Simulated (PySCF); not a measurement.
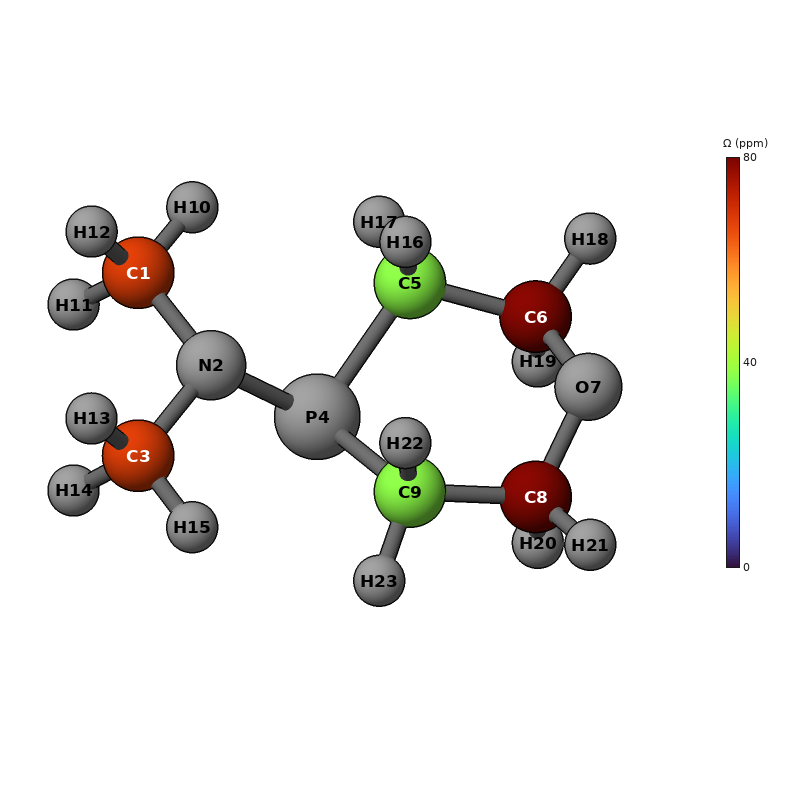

The C atoms are coloured by the span of their shielding tensor. The computed structure is the end point of a GFN2-xTB optimisation. No frequency run is at hand to confirm it as a minimum. Properties computed with GIAO PBE0/pcSseg-1 NMR shielding, non-relativistic, gas phase (PySCF 2.14.0). Principal shieldings σ11 ≤ σ22 ≤ σ33, span Ω = σ33 − σ11, skew κ = 3(σiso − σ22)/Ω.

Question: Which C atom has the most anisotropic shielding?

Answer: C6, C8, with a span of 79 ppm.

Give the shielding tensors of the C atoms.

| atom | σ11 | σ22 | σ33 | σiso | Ω | κ |
| --- | --- | --- | --- | --- | --- | --- |
| C1, C3 | 118.2 | 132.7 | 185.8 | 145.6 | 67.6 | 0.57 |
| C5, C9 | 129.9 | 155.8 | 167.9 | 151.2 | 38.1 | −0.36 |
| C6, C8 | 90.1 | 97.8 | 168.6 | 118.8 | 78.6 | 0.80 |

Shieldings and span in ppm.

The geometry is semi-empirical. Around P such bond lengths and angles can be off by a tenth of an ångström or more and by several degrees, and values that hang on the shape move with them.

Timing: the PBE0/pcSseg-1 NMR shielding run behind this (23 atoms in its input) took 1.7 min of wall time on one thread (processor not recorded).
